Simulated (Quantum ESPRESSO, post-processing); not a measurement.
# AlN(11-20): a series in the number of layers, part 5 of 13

Aim: how the results for AlN(11-20) change with the number of layers.

Quantum ESPRESSO 7.5; plane-wave DFT, PBE, GBRV ultrasoft pseudopotentials.

So far. Step 2 (Variable-cell relaxation of the reference):  The last row is no step: it is a fresh SCF in the final cell with a new plane-wave basis, -0 meV from the row before. Step 4 (Relaxing the ions, 3 layers): The relaxation lowers the energy by 120 meV an atom.

## (8) Electrostatic potential, 3 layers

m0.f1.pot.in reads:

```
&inputpp
  prefix = 'm0.f1'
  outdir = './out'
  filplot = 'm0.f1.pot.dat'
  plot_num = 11
/
```

Command:

```
$ OMP_NUM_THREADS=1 mpirun -n 4 pp.x -in m0.f1.pot.in > m0.f1.pot.out
```

Output:

```text
[banner, memory and clock lines left out]
Program POST-PROC v.7.5 starts
[citation notice left out]

[...]
./out/m0.f1.save/

[...]
negative rho (up, down):  1.076E-03 0.000E+00

     Adding external electric field

     Computed dipole along edir(3) :
        Dipole                0.1344 Ry au,          0.3415 Debye
        Dipole field          0.0005 Ry au,

        E field amplitude [Ha a.u.]:  1.9447E-03
        Potential amp.        0.1017 Ry
        Total length         34.7247 bohr

     Calling punch_plot, plot_num =  11

     Adding external electric field

     Computed dipole along edir(3) :
        Dipole                0.1344 Ry au,          0.3415 Debye
        Dipole field          0.0005 Ry au,

        E field amplitude [Ha a.u.]:  1.9447E-03
        Potential amp.        0.1017 Ry
        Total length         34.7247 bohr

     Writing data to file  m0.f1.pot.dat
     Message from routine chdens:
     namelist plot not found or invalid, exiting
```

The job ended after 1 s (4 MPI ranks of Arm Neoverse V1, shared host; peak memory 0.12 GiB; 3.8 s of CPU time).

Numbers from this step:

| Quantity | Value |
| --- | --- |
| slope of the potential above | 0.1000 eV/Å |
| upper vacuum line continued to the top atoms, over the valence top | 5.279 eV |
| slope of the potential below | 0.09997 eV/Å |
| lower vacuum line continued to the bottom atoms, over the valence top | 5.439 eV |

The potential energy, planar mean oscillates, so the rows of the table below give means over windows of 2 Å about each position, cut where the curve ends. Its maxima inside the range that stand out by 2 % of the span (Å: eV): 5.6: 5.17, 8.8: -2.99, 10.3: -2.96, 18.5: 6.02. Its minima: 8.1: -10.2, 9.6: -11.4, 11.1: -10.2.

Electrostatic potential energy of an electron, with the sawtooth; zero at the highest filled level of the SCF mesh. Table of potential energy, planar mean by z; means over each step:

```tsv
z (Å)	potential energy, planar mean (eV)
0	4.72
2	4.84
4	5.04
6	4.97
8	-3.92
10	-6.85
12	0.526
14	5.54
16	5.77
18	5.88
```

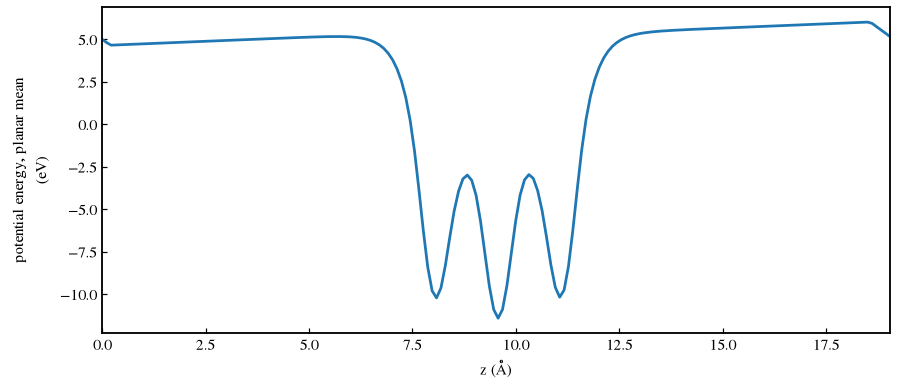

Potential energy, planar mean, plotted against z.

The slope in the vacuum is 0.100 eV/Å for an applied 0.10 V/Å, as it should be.

## (9) Response between 0 and 0.1 V/A, ions held, 3 layers

The polarisability follows from the two dipoles.

Read from the output:

```
change of slope in the vacuum : 0.09999 eV/Å
polarisability a cell         : 10.24 Å³
sheet polarisability 4πα/A    : 4.722 Å
```

Table of change of the potential energy, second field less first by z:

```tsv
z (Å)	change of the potential energy, second field less first (eV)
0	-0.360
2	-0.520
4	-0.320
6	-0.125
8	-0.0228
10	0.00951
12	0.0454
14	0.209
16	0.408
18	0.608
```

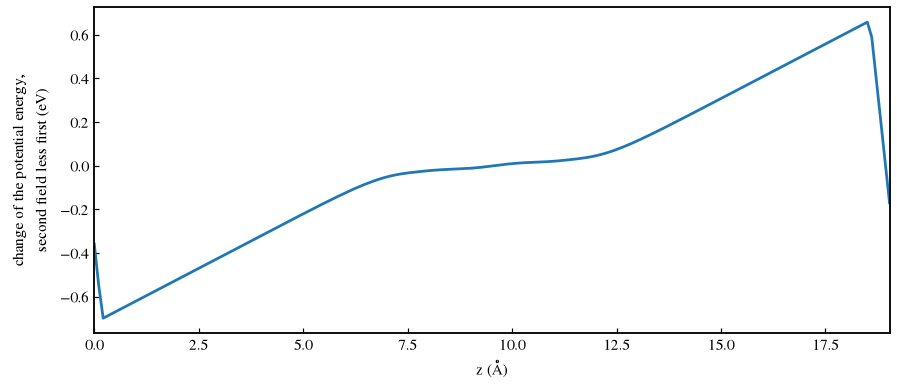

Change of the potential energy, second field less first, plotted against z.

## (10) Relaxation with pw.x, 3 layers: field 0.1 V/Å

Now the ions may follow the field.

m0.r1.in reads:

```
&control
  prefix = 'm0.r1'
  outdir = './out'
  pseudo_dir = './pseudo'
  nstep = 90
  forc_conv_thr = 6e-05
  calculation = 'relax'
  tefield = .true.
  dipfield = .true.
  etot_conv_thr = 1e-07
/
&system
  ibrav = 0
  nat = 12
  ntyp = 2
  ecutwfc = 40
  ecutrho = 200
  occupations = 'fixed'
  edir = 3
  emaxpos = 0.97
  eopreg = 0.04
  eamp = 0.00194469
/
&electrons
  conv_thr = 1e-10
  mixing_beta = 0.4
  electron_maxstep = 120
/
&ions
/
ATOMIC_SPECIES
  Al  26.9815  al_pbe_v1.uspp.F.UPF
  N   14.0070  n_pbe_v1.2.uspp.F.UPF
CELL_PARAMETERS angstrom
  5.42440360500000 0.00000000000000 0.00000000000000
  0.00000000000000 5.02318495200000 0.00000000000000
  0.00000000000000 0.00000000000000 19.14118165613099
ATOMIC_POSITIONS crystal
  Al  0.364229957500 0.016628446200 0.426720414200
  Al  0.635770042500 0.516628446200 0.426720414200
  N   0.330451927100 0.372350642300 0.418293556700
  N   0.669548072900 0.872350642300 0.418293556700
  Al  0.835701436200 -0.007327106700 0.500000000000
  Al  0.164298563800 0.492672893300 0.500000000000
  N   0.832359754600 0.375368929700 0.500000000000
  N   0.167640245400 0.875368929700 0.500000000000
  Al  0.364229957500 0.016628446200 0.573279585800
  Al  0.635770042500 0.516628446200 0.573279585800
  N   0.330451927100 0.372350642300 0.581706443300
  N   0.669548072900 0.872350642300 0.581706443300
K_POINTS automatic
  4 4 1 0 0 0
```

Command:

```
$ OMP_NUM_THREADS=1 mpirun -n 4 pw.x -nk 1 -in m0.r1.in > m0.r1.out
```

Output:

```text
[banner, memory and clock lines left out]
Program PWSCF v.7.5 starts
[citation notice left out]

[...]
bravais-lattice index     =            0
     lattice parameter (alat)  =      10.2506  a.u.
     unit-cell volume          =    3519.6259 (a.u.)^3
     number of atoms/cell      =           12
     number of atomic types    =            2
     number of electrons       =        48.00
     number of Kohn-Sham states=           24
     kinetic-energy cutoff     =      40.0000  Ry
     charge density cutoff     =     200.0000  Ry
     scf convergence threshold =      1.0E-10
     mixing beta               =       0.4000
     number of iterations used =            8  plain     mixing
     energy convergence thresh.=      1.0E-07
     force convergence thresh. =      6.0E-05
     Exchange-correlation= SLA  PW   PBE  PBE
                           (   1   4   3   4   0   0   0)
     nstep                     =           90

[...]
PseudoPot. # 1 for Al read from file:
     ./pseudo/al_pbe_v1.uspp.F.UPF
     Pseudo is Ultrasoft + core correction, Zval =  3.0
     Generated by new atomic code, or converted to UPF format
     Using radial grid of  893 points,  3 beta functions with:
                l(1) =   0
                l(2) =   1
                l(3) =   2
     Q(r) pseudized with  8 coefficients,  rinner =    0.900   0.900   0.900
                                                       0.900   0.900

     PseudoPot. # 2 for N  read from file:
     ./pseudo/n_pbe_v1.2.uspp.F.UPF
     Pseudo is Ultrasoft + core correction, Zval =  5.0
     Generated by new atomic code, or converted to UPF format
     Using radial grid of  729 points,  4 beta functions with:
                l(1) =   0
                l(2) =   0
                l(3) =   1
                l(4) =   1
     Q(r) pseudized with  8 coefficients,  rinner =    0.900   0.900   0.900

     atomic species   valence    mass     pseudopotential
     Al                3.00    26.98150     Al( 1.00)
     N                 5.00    14.00700     N ( 1.00)

     No symmetry found

[...]
number of k points=    10
[...]
Dense  grid:   168083 G-vectors     FFT dimensions: (  48,  45, 180)

     Smooth grid:   120263 G-vectors     FFT dimensions: (  45,  40, 150)

     Initial potential from superposition of free atoms

     starting charge      47.9852, renormalised to      48.0000

     negative rho (up, down):  4.070E-04 0.000E+00

     Adding external electric field

     Computed dipole along edir(3) :
        Dipole               -0.0000 Ry au,         -0.0000 Debye
        Dipole field         -0.0000 Ry au,

        E field amplitude [Ha a.u.]:  1.9447E-03
        Potential amp.        0.1351 Ry
        Total length         34.7247 bohr

     Starting wfcs are   48 randomized atomic wfcs

     per-process dynamical memory:    55.2 Mb

     Self-consistent Calculation

     iteration #  1     ecut=    40.00 Ry     beta= 0.40
     Davidson diagonalization with overlap
     ethr =  1.00E-02,  avg # of iterations =  2.0

     negative rho (up, down):  4.413E-04 0.000E+00

     Adding external electric field

     Computed dipole along edir(3) :
        Dipole                0.1044 Ry au,          0.2655 Debye
        Dipole field          0.0004 Ry au,

        E field amplitude [Ha a.u.]:  1.9447E-03
        Potential amp.        0.1092 Ry
        Total length         34.7247 bohr

     total energy              =    -160.60903019 Ry
     estimated scf accuracy    <       4.89658931 Ry

     iteration #  2     ecut=    40.00 Ry     beta= 0.40
[...]
negative rho (up, down):  6.366E-04 0.000E+00

[...]
Dipole                0.1237 Ry au,          0.3144 Debye
[...]
E field amplitude [Ha a.u.]:  1.9447E-03
[...]
total energy              =    -161.72185896 Ry
     estimated scf accuracy    <       0.21038299 Ry

     iteration #  3     ecut=    40.00 Ry     beta= 0.40
[...]
negative rho (up, down):  8.139E-04 0.000E+00

[...]
Dipole                0.1282 Ry au,          0.3258 Debye
[...]
E field amplitude [Ha a.u.]:  1.9447E-03
[...]
total energy              =    -161.72109258 Ry
     estimated scf accuracy    <       0.06896138 Ry

     iteration #  4     ecut=    40.00 Ry     beta= 0.40
[...]
negative rho (up, down):  9.753E-04 0.000E+00

[...]
Dipole                0.1368 Ry au,          0.3478 Debye
[...]
E field amplitude [Ha a.u.]:  1.9447E-03
[...]
total energy              =    -161.73203775 Ry
     estimated scf accuracy    <       0.01239876 Ry

     iteration #  5     ecut=    40.00 Ry     beta= 0.40
[...]
negative rho (up, down):  1.014E-03 0.000E+00

[...]
Dipole                0.1341 Ry au,          0.3408 Debye
[...]
E field amplitude [Ha a.u.]:  1.9447E-03
[...]
total energy              =    -161.73246480 Ry
     estimated scf accuracy    <       0.00109500 Ry

     iteration #  6     ecut=    40.00 Ry     beta= 0.40
[...]
negative rho (up, down):  1.033E-03 0.000E+00

[...]
Dipole                0.1347 Ry au,          0.3425 Debye
[...]
E field amplitude [Ha a.u.]:  1.9447E-03
[...]
total energy              =    -161.73285772 Ry
     estimated scf accuracy    <       0.00043593 Ry

[...]
iteration # 13     ecut=    40.00 Ry     beta= 0.40
[...]
negative rho (up, down):  1.075E-03 0.000E+00

[...]
Dipole                0.1345 Ry au,          0.3419 Debye
[...]
E field amplitude [Ha a.u.]:  1.9447E-03
[...]
total energy              =    -161.73297356 Ry
     estimated scf accuracy    <          4.4E-09 Ry

[...]
-17.2587 -15.7658 -15.4368 -15.0531 -14.9806 -14.4926  -8.0390  -7.4917
    -6.4825  -6.0131  -5.9988  -5.7790  -5.5829  -5.5248  -4.8520  -4.8316
    -3.9932  -3.9930  -3.8070  -3.4635  -3.0809  -2.8623  -2.7297  -2.2038

          k = 0.0000 0.2700 0.0000 ( 15053 PWs)   bands (ev):

   -17.0499 -15.9266 -15.3045 -15.1220 -15.0734 -14.6332  -7.6930  -7.4913
    -7.0581  -6.5813  -6.1244  -6.0549  -5.2323  -4.6448  -4.5805  -4.5337
    -4.0770  -3.9679  -3.8632  -3.5200  -3.0837  -3.0021  -2.6868  -2.3116

[...]
highest occupied level (ev):    -2.2038

!    total energy              =    -161.73297356 Ry
     estimated scf accuracy    <          2.0E-11 Ry

     The total energy is the sum of the following terms:
     one-electron contribution =   -1065.54156079 Ry
     hartree contribution      =     546.70749774 Ry
     xc contribution           =     -58.71951380 Ry
     ewald contribution        =     415.82106182 Ry
     electric field correction =      -0.00045854 Ry

     convergence has been achieved in  16 iterations

     negative rho (up, down):  1.076E-03 0.000E+00

     Forces acting on atoms (cartesian axes, Ry/au):

     atom    1 type  1   force =    -0.00034466   -0.00025158    0.00177061
     atom    2 type  1   force =     0.00033557   -0.00010390    0.00177637
     atom    3 type  2   force =     0.00008639   -0.00009838   -0.00193830
     atom    4 type  2   force =    -0.00007881   -0.00005793   -0.00194574
     atom    5 type  1   force =    -0.00000219   -0.00016679    0.00172640
     atom    6 type  1   force =     0.00000279    0.00002411    0.00172651
     atom    7 type  2   force =    -0.00002510    0.00002686   -0.00138656
     atom    8 type  2   force =     0.00002757    0.00007932   -0.00138652
     atom    9 type  1   force =     0.00031472    0.00006769    0.00178573
     atom   10 type  1   force =    -0.00032372    0.00021492    0.00178003
     atom   11 type  2   force =    -0.00006891    0.00011258   -0.00195807
     atom   12 type  2   force =     0.00007634    0.00015310   -0.00195047

     Total force =     0.006189     Total SCF correction =     0.000003

     BFGS Geometry Optimization
     Energy error            =      3.8E-05 Ry
     Gradient error          =      2.0E-03 Ry/Bohr

     number of scf cycles    =   1
     number of bfgs steps    =   0

     energy             new  =    -161.7329735603 Ry

     new trust radius        =       0.0019625108 bohr
     new conv_thr            =            1.0E-10 Ry

ATOMIC_POSITIONS (crystal)
Al               0.3641963347        0.0166019432        0.4267693645
Al               0.6358027794        0.5166175007        0.4267695239
N                0.3304603544        0.3723402779        0.4182399706
N                0.6695403843        0.8723445395        0.4182397649
Al               0.8357012228       -0.0073446777        0.5000477280
Al               0.1642988355        0.4926754327        0.5000477310
N                0.8323573061        0.3753717588        0.4999616673
N                0.1676429352        0.8753772860        0.4999616682
Al               0.3642606603        0.0166355775        0.5733289540
Al               0.6357384622        0.5166510877        0.5733287965
N                0.3304452047        0.3723625025        0.5816523106
N                0.6695555203        0.8723667711        0.5816525206

[...]
NEW-OLD atomic charge density approx. for the potential

     negative rho (up, down):  1.076E-03 0.000E+00

     Adding external electric field

     Computed dipole along edir(3) :
        Dipole                0.1345 Ry au,          0.3419 Debye
        Dipole field          0.0005 Ry au,

        E field amplitude [Ha a.u.]:  1.9447E-03
        Potential amp.        0.1017 Ry
        Total length         34.7247 bohr

     per-process dynamical memory:    97.8 Mb

[...]
!    total energy              =    -161.73299863 Ry
[...]
Total force =     0.002394     Total SCF correction =     0.000008
[...]
number of bfgs steps    =   1
[...]
energy             new  =    -161.7329986343 Ry
[...]
new trust radius        =       0.0014821015 bohr
[...]
!    total energy              =    -161.73300523 Ry
[...]
Total force =     0.001706     Total SCF correction =     0.000007
[...]
number of bfgs steps    =   2
[...]
energy             new  =    -161.7330052341 Ry
[...]
new trust radius        =       0.0015162702 bohr
[...]
!    total energy              =    -161.73300973 Ry
[...]
Total force =     0.001573     Total SCF correction =     0.000004
[...]
number of bfgs steps    =   3
[...]
energy             new  =    -161.7330097283 Ry
[...]
new trust radius        =       0.0017236500 bohr
[...]
!    total energy              =    -161.73301305 Ry
[...]
Total force =     0.000923     Total SCF correction =     0.000002
[...]
number of bfgs steps    =   4
[...]
energy             new  =    -161.7330130475 Ry
[...]
new trust radius        =       0.0006551705 bohr
[...]
!    total energy              =    -161.73301370 Ry
[...]
Total force =     0.000372     Total SCF correction =     0.000007
[...]
number of bfgs steps    =   5
[...]
energy             new  =    -161.7330136971 Ry
[...]
new trust radius        =       0.0002131969 bohr
[...]
!    total energy              =    -161.73301384 Ry
[...]
Total force =     0.000252     Total SCF correction =     0.000001
[...]
number of bfgs steps    =   6
[...]
energy             new  =    -161.7330138411 Ry
[...]
new trust radius        =       0.0002364976 bohr
[...]
!    total energy              =    -161.73301395 Ry
[...]
Total force =     0.000256     Total SCF correction =     0.000001
[...]
number of bfgs steps    =   7
[...]
energy             new  =    -161.7330139451 Ry
[...]
new trust radius        =       0.0002601474 bohr
[...]
Self-consistent Calculation

     iteration #  1     ecut=    40.00 Ry     beta= 0.40
     Davidson diagonalization with overlap
     ethr =  1.00E-06,  avg # of iterations =  1.0

     Threshold (ethr) on eigenvalues was too large:
     Diagonalizing with lowered threshold

     Davidson diagonalization with overlap
     ethr =  9.65E-12,  avg # of iterations =  7.0

     negative rho (up, down):  1.076E-03 0.000E+00

     Adding external electric field

     Computed dipole along edir(3) :
        Dipole                0.1550 Ry au,          0.3939 Debye
        Dipole field          0.0006 Ry au,

        E field amplitude [Ha a.u.]:  1.9447E-03
        Potential amp.        0.0966 Ry
        Total length         34.7247 bohr

     total energy              =    -161.73301403 Ry
     estimated scf accuracy    <       0.00000006 Ry

[...]
iteration #  6     ecut=    40.00 Ry     beta= 0.40
[...]
negative rho (up, down):  1.076E-03 0.000E+00

[...]
Dipole                0.1549 Ry au,          0.3937 Debye
[...]
E field amplitude [Ha a.u.]:  1.9447E-03
[...]
total energy              =    -161.73301403 Ry
     es
```

Wall time 3.9 min (4 MPI ranks); peak memory 0.5 GiB.

Hardly anything moved in the relaxation; the energy changed by under 0.2 meV an atom.

Numbers from this step:

| Quantity | Value |
| --- | --- |
| free energy | -2200.4898 eV |
| dipole along the normal | 0.08207 e·Å |
| valence top, on the run's zero | -2.205 eV |

## (11) Potential by pp.x, 3 layers

m0.r1.pot.in reads:

```
&inputpp
  prefix = 'm0.r1'
  outdir = './out'
  filplot = 'm0.r1.pot.dat'
  plot_num = 11
/
```

Command:

```
$ OMP_NUM_THREADS=1 mpirun -n 4 pp.x -in m0.r1.pot.in > m0.r1.pot.out
```

Output:

```text
[banner, memory and clock lines left out]
Program POST-PROC v.7.5 starts
[citation notice left out]

[...]
./out/m0.r1.save/

[...]
negative rho (up, down):  1.076E-03 0.000E+00

     Adding external electric field

     Computed dipole along edir(3) :
        Dipole                0.1551 Ry au,          0.3942 Debye
        Dipole field          0.0006 Ry au,

        E field amplitude [Ha a.u.]:  1.9447E-03
        Potential amp.        0.0966 Ry
        Total length         34.7247 bohr

     Calling punch_plot, plot_num =  11

     Adding external electric field

     Computed dipole along edir(3) :
        Dipole                0.1551 Ry au,          0.3942 Debye
        Dipole field          0.0006 Ry au,

        E field amplitude [Ha a.u.]:  1.9447E-03
        Potential amp.        0.0966 Ry
        Total length         34.7247 bohr

     Writing data to file  m0.r1.pot.dat
     Message from routine chdens:
     namelist plot not found or invalid, exiting
```

Run time: 1 s. Hardware: 4 MPI ranks; peak memory 0.13 GiB; 3.9 s of CPU time.

Read from the output:

| Item | Value |
| --- | --- |
| upper vacuum line continued to the top atoms, over the valence top | 5.243 eV |
| lower vacuum line continued to the bottom atoms, over the valence top | 5.475 eV |

The potential energy, planar mean oscillates, so the rows of the table below give means over windows of 2 Å about each position, cut where the curve ends. Its maxima inside the range that stand out by 2 % of the span (Å: eV): 5.6: 5.20, 8.8: -3.01, 10.3: -2.93, 18.5: 5.98. Its minima: 8.1: -10.2, 9.6: -11.4, 11.1: -10.2.

Electrostatic potential energy of an electron, with the sawtooth; zero at the highest filled level of the SCF mesh. The potential energy, planar mean by z; means over each step:

```tsv
z (Å)	potential energy, planar mean (eV)
0	4.76
2	4.87
4	5.07
6	5.01
8	-3.91
10	-6.85
12	0.494
14	5.51
16	5.73
18	5.84
```

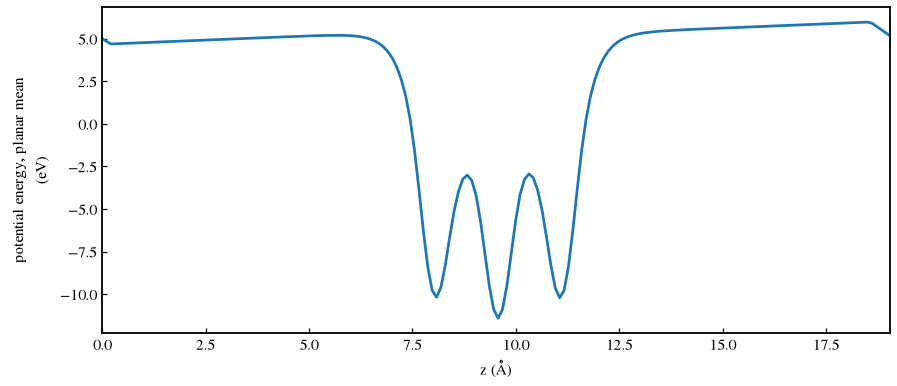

Potential energy, planar mean, plotted against z.

The slope in the vacuum is 0.100 eV/Å for an applied 0.10 V/Å, as it should be.

## (12) Response between 0 and 0.1 V/A, ions free, 3 layers

The response with the ions free follows from the relaxed dipole.

Read from the output:

- change of slope in the vacuum: 0.09997 eV/Å
- polarisability a cell: 11.82 Å³
- sheet polarisability 4πα/A: 5.452 Å

Table of change of the potential energy, second field less first by z:

```tsv
z (Å)	change of the potential energy, second field less first (eV)
0	-0.342
2	-0.484
4	-0.284
6	-0.0885
8	0.00637
10	0.0236
12	0.00582
14	0.172
16	0.371
18	0.571
```

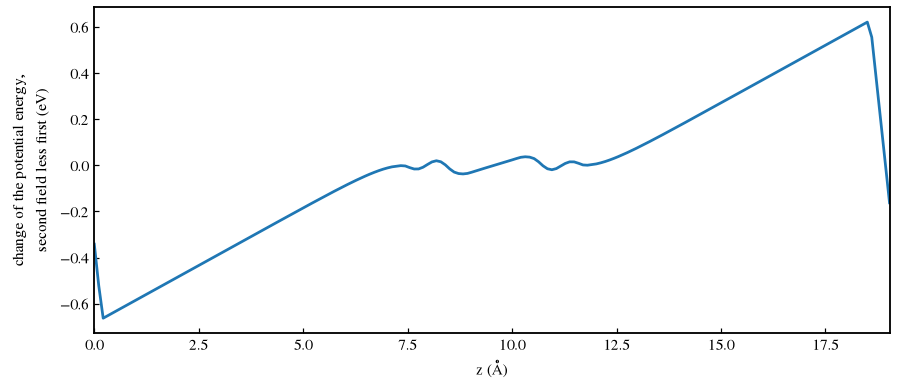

Change of the potential energy, second field less first, plotted against z.

(Continued in part 6 of 13.)

[Logs are printed without paths, hosts, clocks, repeated set-up lines and the standing remarks that a program may print on its own settings, such as how far it seeks lower states.]

[Hosts, paths, dates, database ids (printed as entryN), source tags and the programs' standing remarks are cut or masked in the printed files.]

[Maps of the electrostatic potential energy from the unnamed code leave out the sawtooth potential of an applied field or a dipole correction, so their vacuum need not be flat; planar profiles and work functions include it.]
